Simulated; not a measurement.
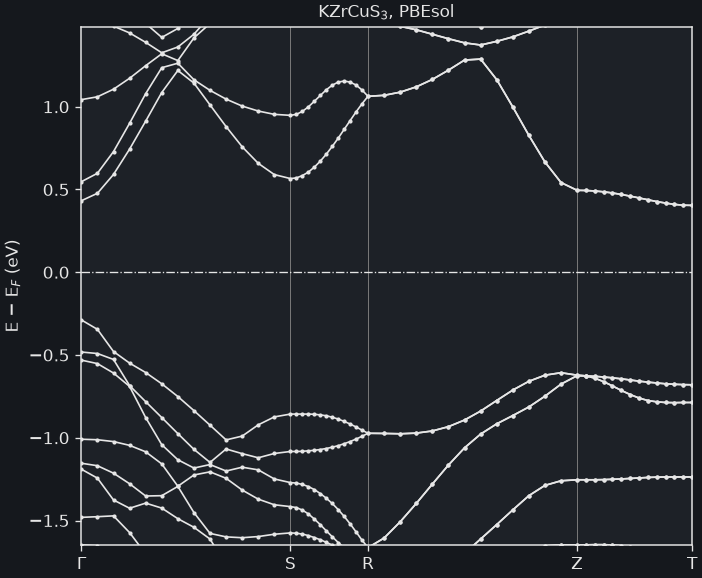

Source: calculation with the program.

Band structure. Energies are counted from the Fermi level.

Input of the run:

```
crystal:
  lattice:
    - [3.896995, 0.0, 0.0]
    - [1.948498, -6.817362, 0.0]
    - [0.0, 0.0, -10.098272]
  atoms:
    - { symbol: K, position: [0.74254, 0.51492, 0.75] }
    - { symbol: K, position: [0.25746, 0.48508, 0.25] }
    - { symbol: Zr, position: [0.0, 0.0, 0.0] }
    - { symbol: Zr, position: [0.0, 0.0, 0.5] }
    - { symbol: Cu, position: [0.46512, 0.06976, 0.75] }
    - { symbol: Cu, position: [0.53488, 0.93024, 0.25] }
    - { symbol: S, position: [0.0628, 0.8744, 0.75] }
    - { symbol: S, position: [0.9372, 0.1256, 0.25] }
    - { symbol: S, position: [0.3746, 0.2508, 0.93955] }
    - { symbol: S, position: [0.6254, 0.7492, 0.43955] }
    - { symbol: S, position: [0.6254, 0.7492, 0.06045] }
    - { symbol: S, position: [0.3746, 0.2508, 0.56045] }
  symmetry: { tolerance: 0.0003 }
kpoints:
  mp_grid: { grid: [7, 4, 3], shift: [0, 0, 0] }
  band_path:
    path:
      - [0.0, 0.0, 0.0]
      - [0.5, 0.0, 0.0]
      - [0.5, 0.0, -0.5]
      - [0.0, 0.0, -0.5]
      - [0.0, -0.5, -0.5]
    npoints: 13
magnetization:
  spin_polarized: false
scf:
  occupations: { method: fermi_dirac }
  lower_state_search: "off"
  max_iter: 200
hamiltonian:
  pseudopotentials: { kind: paw }
  xc: pbesol
basis:
  ecutwfc: 420
  fft_grid_basis: typed
output:
  forces: true
  stress: true
  eigenvalues: true
  bader: true
  populations: true
  elf: true
  write_potential: true
  volumetric_format: npy
  dos:
    e_range: [-12, 8]
    de: 0.05
    projected: { site_lists: { Cu: [Cu], K: [K], S: [S], Zr: [Zr] } }
checkpoint:
  read: saved_state
```

Metal, semiconductor or insulator, and what is the gap?

Answer. The bands leave a gap. The gap along this path is 0.69 eV, from the valence-band top at Γ to the conduction-band bottom at T; the smallest direct gap, at Γ, is only slightly larger at 0.72 eV. Points of the k mesh off the path narrow it to 0.62 eV.

How much do the top valence band and the lowest conduction band disperse along the path?

Answer. The top valence band spans 0.7 eV and the lowest conduction band 0.9 eV.

What are the direct gaps at T, S and Γ?

Answer. The direct gaps are 1.08 eV at T, 1.42 eV at S and 0.72 eV at Γ.

The structure was built from a prototype or by substitution, so it need not be a known phase. The atoms aren't at rest in this cell (largest force 0.8 eV/Å), so the relaxed material can differ. The cell is at −6 GPa in this functional.

Cost: the run behind this (12 atoms in its input) took 2.6 min (wall time) on one thread (processor not recorded). The program was a development build.
